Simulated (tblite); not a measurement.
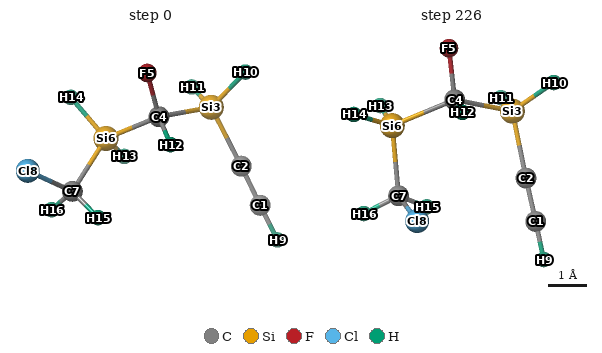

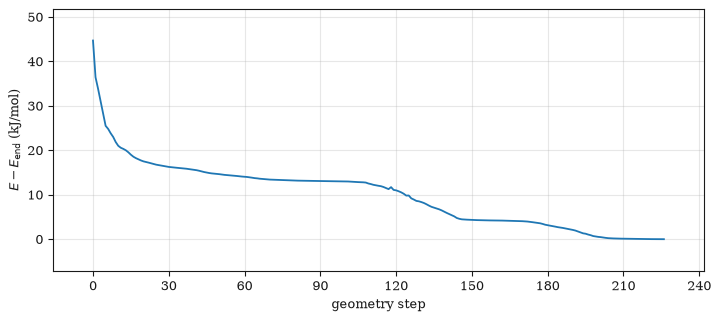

First and last geometry of a relaxation of C$_{4}$H$_{8}$ClFSi$_{2}$, with the history of the run. A ball-and-stick model, seen at a tilt.

These are results of GFN2-xTB geometry optimisation, gas phase in tblite 0.8.0, not measurements. 

Q: What do the curves and the structures tell?

A: It converged. After 226 geometry steps the energy has fallen by 44.7 kJ/mol. The largest move after the best rigid fit is that of Cl8, 2.76 Å. By element the largest moves are Cl 2.76 Å, H 2.07 Å, C 1.14 Å, F 0.98 Å, Si 0.59 Å. Some distances before and after: Si3–Si6 2.973 → 3.305 Å, C4–Si6 1.845 → 1.914 Å, Si3–C4 1.874 → 1.929 Å, Si6–C7 1.866 → 1.909 Å. Among the angles between lasting bonds that change: Si3–C4–Si6 106.1° → 118.6°, Si6–C7–H16 106.6° → 112.5°, C4–Si6–C7 112.9° → 108.1°. Among other motions, groups turn about C4–Si6 by about 80°, Si6–C7 by about 25°. The run took 3.6 s on 1 thread of Arm Neoverse N1, on a shared host.
